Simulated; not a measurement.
```xyz
11

Ga   -0.7375   -1.8761    1.2137
O     0.8426    0.5292   -0.1231
C     1.3193    1.0963   -1.3018
C    -1.8011   -0.3854    1.2645
H    -0.1078    0.6178   -0.0593
Cl    0.2999   -3.6112    0.5560
H     2.3771    0.8557   -1.3895
H     1.2189    2.1856   -1.3008
H     0.8078    0.7051   -2.1850
H    -1.3768    0.4605    1.8065
H    -2.8422   -0.5775    1.5189
```

Not at a stationary point (largest force 0.5 eV/Å).

Method: RHF/def2-SVP.

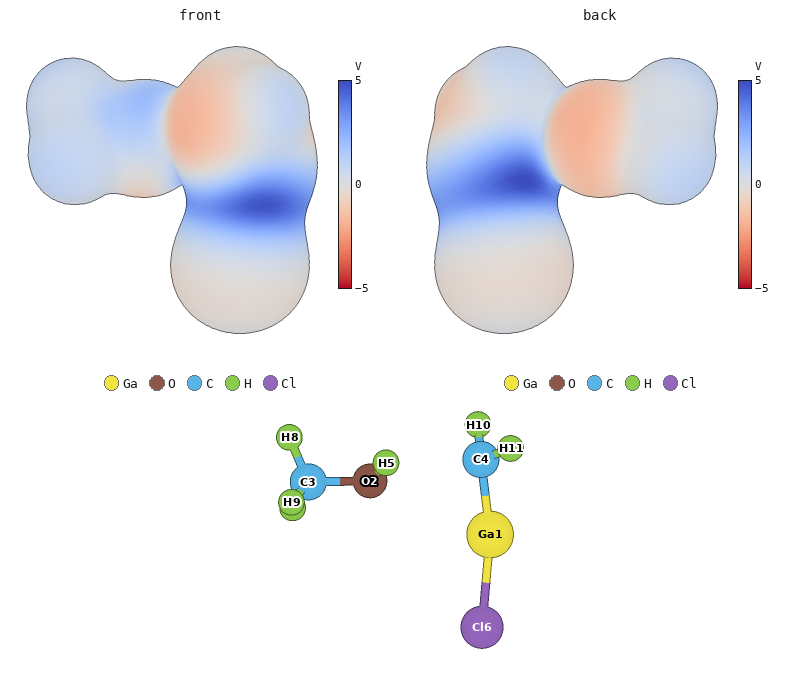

CH$_{2}$ClGa···CH$_{4}$O. The molecular electrostatic potential painted on the density surface at 0.004 e/bohr³, seen from the front and from behind; red is negative and blue positive. The bare structure is drawn below in the same view.

Describe the electrostatic potential map.

Answer. The most negative region (about −1.8 V) lies over O2, the most positive (about +4.8 V) over Ga1. O2 is a likely acceptor of a hydrogen bond.

The run behind this (11 atoms in its input) needed 24 s on 2 threads of Intel Xeon 6975P-C (Granite Rapids), with a peak memory of 0.31 GiB. The host was shared, so the time is rough. The program was a development build.
